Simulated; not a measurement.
```sh
dft run in.yaml --threads 2 --pin off --events-out ev --progress --plain --max-ram 4352MiB
```

```yaml
crystal:
  periodic: [false, false, false]
  atoms:
    - {symbol: C, position_ang: [-1.594528, 0.572070, -0.812937]}
    - {symbol: C, position_ang: [1.523906, -0.370420, 0.893060]}
    - {symbol: Zn, position_ang: [-0.035706, 0.100167, 0.040405]}
    - {symbol: H, position_ang: [-2.070318, -0.019383, -1.593959]}
    - {symbol: H, position_ang: [-2.159001, 1.479380, -0.602231]}
    - {symbol: H, position_ang: [1.999817, 0.222370, 1.673046]}
    - {symbol: H, position_ang: [2.089873, -1.276678, 0.681910]}
basis:
  gaussian: {orbitals: def2-TZVPP}
hamiltonian: {xc: pbe0, dispersion: d4}
output: {orbitals: {seedname: orbitals}}
```

What structure does this define?

Formula C2H4Zn. All atoms lie on one plane. Coordination: 2 C trigonal planar; 1 Zn linear.

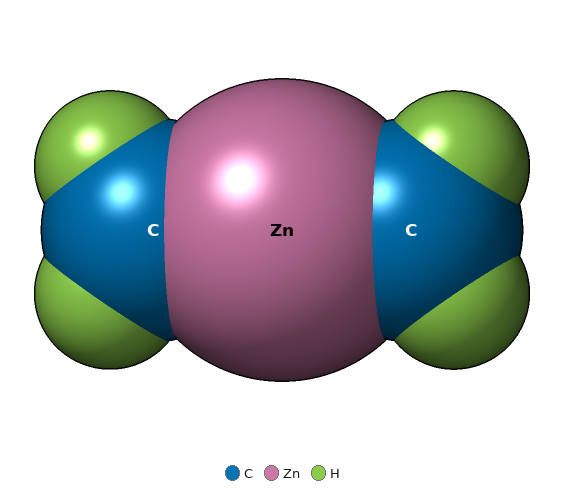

Cost: the PBE0-D4/def2-TZVPP run behind this (7 atoms in its input) took 0.95 s of wall time on 2 threads of AMD EPYC 9R45. The host was shared, so the time is rough. The program was a development build.
